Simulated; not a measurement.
## C2H10N2Si2: nudged elastic band (part 2 of 2)

The same run, continued: C2H10N2Si2; RKS LDA/6-31G. It belongs to a series of runs on one base structure; here: band between the two ends.

Geometry of the input (Å):
```
N  -0.9338  -2.2474  0.9170
Si -0.1831  -0.6681  1.0982
C  1.4119  -0.3107  0.0638
N  0.9677  0.2778  -1.1859
C  0.2079  1.5079  -1.0660
Si -1.3411  1.0509  0.0047
H  -1.5886  -2.4476  0.1644
H  -0.7059  -3.0359  1.5184
H  0.1179  -0.4819  2.5799
H  1.9488  -1.2585  -0.1282
H  2.0890  0.3500  0.6704
H  1.6532  0.2648  -1.9472
H  -0.1056  1.8601  -2.0655
H  0.7600  2.3467  -0.5667
H  -2.4799  0.5710  -0.8785
H  -1.8413  2.1983  0.8654
```

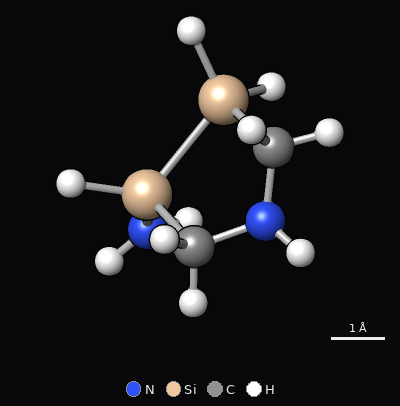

**Figure 1.** The structure as given in the input (ball-and-stick view, seen at a tilt).

```
Total energy: -20857.64471450 eV, -766.5043054386 hartree
Atom 0 at    -0.577162    -1.960598     0.590685 Å, force    -0.048087    -0.032101    -0.023591 eV/Å
Atom 1 at    -0.128343    -0.389675     1.565086 Å, force     0.012941     0.020536     0.040588 eV/Å
Atom 2 at     1.412869    -0.114910     0.390903 Å, force     0.031038     0.006488    -0.028120 eV/Å
Atom 3 at     0.817530    -0.015815    -0.932146 Å, force     0.007621    -0.007457     0.017075 eV/Å
Atom 4 at    -0.004340     1.173908    -1.132823 Å, force    -0.007640    -0.000260    -0.008184 eV/Å
Atom 5 at    -1.293999     1.275815     0.328492 Å, force    -0.003863    -0.006350    -0.004789 eV/Å
Atom 6 at    -0.206319    -1.906075    -0.382763 Å, force     0.017846     0.005232     0.001691 eV/Å
Atom 7 at    -1.499058    -2.396044     0.695157 Å, force     0.006518    -0.000987    -0.008427 eV/Å
Atom 8 at    -0.030879    -1.970994     2.008984 Å, force     0.005693     0.030319    -0.000133 eV/Å
Atom 9 at     2.060811    -1.009304     0.452391 Å, force    -0.001740     0.007522    -0.004676 eV/Å
Atom 10 at     2.007681     0.780095     0.693798 Å, force    -0.024913    -0.019703     0.001730 eV/Å
Atom 11 at     1.449271    -0.226941    -1.713012 Å, force     0.000416     0.004247     0.004907 eV/Å
Atom 12 at    -0.536327     1.114291    -2.099864 Å, force     0.004986     0.003788     0.005759 eV/Å
Atom 13 at     0.589436     2.122628    -1.122684 Å, force    -0.009584    -0.013579     0.001504 eV/Å
Atom 14 at    -2.664416     0.792782    -0.117119 Å, force     0.005625     0.003391    -0.002842 eV/Å
Atom 15 at    -1.419657     2.708137     0.819114 Å, force     0.003145    -0.001088     0.007508 eV/Å
Dipole moment:     0.154386    -0.085346    -0.484492 e Å
this run last wrote the band of iteration 16 to [file]
```

The last band as extended XYZ (Å, eV, eV/Å)
```
16
Properties=species:S:1:pos:R:3:forces:R:3 image=0 energy=-20859.77373
N    -0.9338   -2.2474    0.9170    0.0028   0.0004  -0.0037
Si   -0.1831   -0.6681    1.0982   -0.0011  -0.0064   0.0033
C     1.4119   -0.3107    0.0638   -0.0016   0.0045  -0.0009
N     0.9677    0.2778   -1.1859   -0.0011   0.0012  -0.0001
C     0.2079    1.5079   -1.0660    0.0014   0.0001  -0.0010
Si   -1.3411    1.0509    0.0047    0.0008   0.0003  -0.0002
H    -1.5886   -2.4476    0.1644    0.0024  -0.0038   0.0068
H    -0.7059   -3.0359    1.5184   -0.0058   0.0018  -0.0044
H     0.1179   -0.4819    2.5799   -0.0005   0.0025  -0.0006
H     1.9488   -1.2585   -0.1282   -0.0011   0.0002   0.0005
H     2.0890    0.3500    0.6704    0.0013  -0.0008  -0.0003
H     1.6532    0.2648   -1.9472   -0.0007   0.0006   0.0002
H    -0.1056    1.8601   -2.0655    0.0006   0.0001  -0.0003
H     0.7600    2.3467   -0.5667    0.0003   0.0006  -0.0001
H    -2.4799    0.5710   -0.8785    0.0014  -0.0010   0.0017
H    -1.8413    2.1983    0.8654    0.0010  -0.0003  -0.0009
16
Properties=species:S:1:pos:R:3:forces:R:3 image=1 energy=-20859.74499
N    -0.8207   -2.2623    0.7408   -0.0039   0.0011   0.0072
Si   -0.2035   -0.6656    1.1369    0.0010  -0.0001  -0.0047
C     1.4071   -0.2417    0.1669   -0.0022  -0.0023  -0.0060
N     0.9145    0.1793   -1.1366    0.0018   0.0031  -0.0001
C     0.1421    1.4108   -1.1390    0.0045   0.0042   0.0016
Si   -1.3145    1.1387    0.1177   -0.0019  -0.0021  -0.0046
H    -1.1021   -2.5026   -0.2071   -0.0215  -0.0080   0.0086
H    -0.9272   -2.9979    1.4334    0.0121  -0.0068   0.0115
H    -0.0511   -0.6428    2.6496    0.0022   0.0035  -0.0046
H     2.0152   -1.1595    0.0674   -0.0013  -0.0022  -0.0061
H     2.0206    0.5294    0.7029    0.0022  -0.0034   0.0013
H     1.5875    0.0943   -1.9051    0.0039   0.0071  -0.0017
H    -0.2595    1.6044   -2.1502    0.0055   0.0100  -0.0002
H     0.7231    2.3148   -0.8213    0.0024   0.0037   0.0069
H    -2.6121    0.8131   -0.5996    0.0021  -0.0025  -0.0095
H    -1.5423    2.3649    0.9876   -0.0070  -0.0054   0.0004
16
Properties=species:S:1:pos:R:3:forces:R:3 image=2 energy=-20859.70508
N    -0.6824   -2.1926    0.5635    0.0047  -0.0032  -0.0049
Si   -0.1868   -0.6446    1.2328   -0.0053  -0.0020  -0.0036
C     1.4100   -0.2084    0.2521    0.0024  -0.0026   0.0025
N     0.8542    0.0709   -1.0665    0.0017  -0.0050  -0.0071
C     0.0543    1.2849   -1.1540    0.0005   0.0131   0.0011
Si   -1.2922    1.1906    0.2537   -0.0023   0.0002  -0.0046
H    -0.5668   -2.3144   -0.4437   -0.0107  -0.0205   0.0042
H    -1.2576   -2.8795    1.0413    0.0089  -0.0124   0.0194
H    -0.0968   -0.7724    2.7429   -0.0046   0.0206   0.0016
H     2.0537   -1.1058    0.2134   -0.0029  -0.0041  -0.0085
H     1.9947    0.6339    0.7007   -0.0019  -0.0066  -0.0001
H     1.5024   -0.0695   -1.8484    0.0037   0.0096  -0.0034
H    -0.4358    1.3451   -2.1425    0.0043   0.0117  -0.0031
H     0.6450    2.2241   -1.0043    0.0024   0.0034   0.0062
H    -2.6708    0.9118   -0.3165   -0.0013   0.0057  -0.0098
H    -1.3480    2.5034    1.0195    0.0003  -0.0079   0.0101
16
Properties=species:S:1:pos:R:3:forces:R:3 image=3 energy=-20859.43563
N    -0.6640   -1.9948    0.3975   -0.1085  -0.0750  -0.2006
Si   -0.1301   -0.6210    1.3475    0.0001  -0.1965  -0.2054
C     1.4527   -0.1663    0.3493    0.0339  -0.0588  -0.0374
N     0.8573   -0.0047   -0.9680    0.0397   0.0050  -0.0249
C     0.0001    1.1610   -1.1228    0.0007   0.0123   0.0294
Si   -1.2711    1.2224    0.3737    0.0097  -0.0534   0.0304
H    -0.3820   -1.9371   -0.5840   -0.1364  -0.0145  -0.2094
H    -1.4698   -2.5617    0.6457    0.0387  -0.1742  -0.0984
H    -0.0198   -1.3007    2.6825    0.0069   0.5941   0.6118
H     2.1239   -1.0419    0.3674    0.0694  -0.0179  -0.0723
H     2.0053    0.7310    0.7181   -0.0163  -0.0357   0.0615
H     1.4661   -0.2132   -1.7630    0.0478   0.0498  -0.0313
H    -0.5550    1.1010   -2.0773   -0.0042   0.0087   0.0226
H     0.5652    2.1266   -1.1159   -0.0287   0.0152   0.0376
H    -2.6605    0.8205   -0.0892   -0.0007   0.0093   0.0046
H    -1.3415    2.6561    0.8826    0.0479  -0.0683   0.0817
16
Properties=species:S:1:pos:R:3:forces:R:3 image=4 energy=-20857.64468
N    -0.5772   -1.9606    0.5907   -0.0481  -0.0321  -0.0236
Si   -0.1283   -0.3897    1.5651    0.0129   0.0205   0.0406
C     1.4129   -0.1149    0.3909    0.0310   0.0065  -0.0281
N     0.8175   -0.0158   -0.9321    0.0076  -0.0075   0.0171
C    -0.0043    1.1739   -1.1328   -0.0076  -0.0003  -0.0082
Si   -1.2940    1.2758    0.3285   -0.0039  -0.0063  -0.0048
H    -0.2063   -1.9061   -0.3828    0.0178   0.0052   0.0017
H    -1.4991   -2.3960    0.6952    0.0065  -0.0010  -0.0084
H    -0.0309   -1.9710    2.0090    0.0057   0.0303  -0.0001
H     2.0608   -1.0093    0.4524   -0.0017   0.0075  -0.0047
H     2.0077    0.7801    0.6938   -0.0249  -0.0197   0.0017
H     1.4493   -0.2269   -1.7130    0.0004   0.0042   0.0049
H    -0.5363    1.1143   -2.0999    0.0050   0.0038   0.0058
H     0.5894    2.1226   -1.1227   -0.0096  -0.0136   0.0015
H    -2.6644    0.7928   -0.1171    0.0056   0.0034  -0.0028
H    -1.4197    2.7081    0.8191    0.0031  -0.0011   0.0075
16
Properties=species:S:1:pos:R:3:forces:R:3 image=5 energy=-20859.50579
N    -0.5327   -1.8798    0.7522    0.0294   0.0686   0.1005
Si   -0.0652   -0.2092    1.8180    0.0603   0.1703   0.2225
C     1.3886   -0.0663    0.4364   -0.0317   0.0197   0.0382
N     0.7640   -0.0867   -0.8927   -0.0505  -0.0494   0.0236
C    -0.0416    1.1221   -1.1452   -0.0198  -0.0606  -0.0226
Si   -1.2969    1.2332    0.3302    0.0064  -0.0241  -0.0154
H    -0.1366   -1.6207   -0.2147    0.0411   0.2091   0.1475
H    -1.5130   -2.1869    0.7167   -0.0214   0.1749   0.0359
H     0.0203   -2.5159    1.3429    0.0202  -0.4083  -0.4926
H     2.0636   -0.9437    0.5250   -0.0042   0.0451   0.0672
H     1.9964    0.8458    0.6375   -0.0118   0.0461  -0.0407
H     1.4309   -0.2648   -1.6617   -0.0075  -0.0456   0.0450
H    -0.5512    1.0564   -2.1220    0.0032  -0.0531  -0.0235
H     0.5810    2.0506   -1.1376    0.0016  -0.0715  -0.0216
H    -2.6776    0.7641   -0.1235   -0.0033  -0.0071  -0.0173
H    -1.4529    2.6789    0.7827   -0.0120  -0.0140  -0.0467
16
Properties=species:S:1:pos:R:3:forces:R:3 image=6 energy=-20859.77212
N    -0.5804   -1.7316    0.6450    0.0086  -0.0050   0.0004
Si    0.0538   -0.2875    1.9238    0.0035   0.0004   0.0084
C     1.4755   -0.0042    0.5136   -0.0049  -0.0012   0.0017
N     0.8270   -0.1488   -0.8023    0.0080   0.0047   0.0069
C    -0.0869    0.9651   -1.1136   -0.0006   0.0056  -0.0080
Si   -1.2405    1.1631    0.4505   -0.0056  -0.0053  -0.0021
H    -0.0686   -1.3056   -0.2742   -0.0024   0.0046  -0.0022
H    -1.6060   -1.7585    0.5631   -0.0002  -0.0004  -0.0010
H    -0.2224   -2.6548    0.9259   -0.0057   0.0036   0.0007
H     2.2567   -0.7824    0.6173   -0.0036  -0.0008   0.0004
H     1.9558    0.9886    0.6525   -0.0032   0.0000  -0.0025
H     1.4794   -0.3587   -1.5727   -0.0040   0.0004  -0.0037
H    -0.6602    0.7430   -2.0311    0.0008   0.0021   0.0005
H     0.4678    1.9179   -1.2639   -0.0009  -0.0058   0.0000
H    -2.6157    0.5894    0.0862    0.0056  -0.0004   0.0008
H    -1.4582    2.6424    0.7241    0.0046  -0.0024  -0.0005
```

Summary

```json
{"quantity": "outcome", "value": "converged"}
{"quantity": "highest image above the start", "value": "2.129 eV"}
{"quantity": "highest image above the end", "value": "2.127 eV"}
{"quantity": "wall time", "value": "2.6 min (CPU time 4.9 min)"}
{"quantity": "peak memory", "value": "0.17 GiB"}
```

Remarks

Whether the highest image is a saddle point, and of what order, was not checked.

Hardware: 2 threads of Intel Xeon Platinum 8488C (Sapphire Rapids). The host was shared with other jobs. The program was a development build.
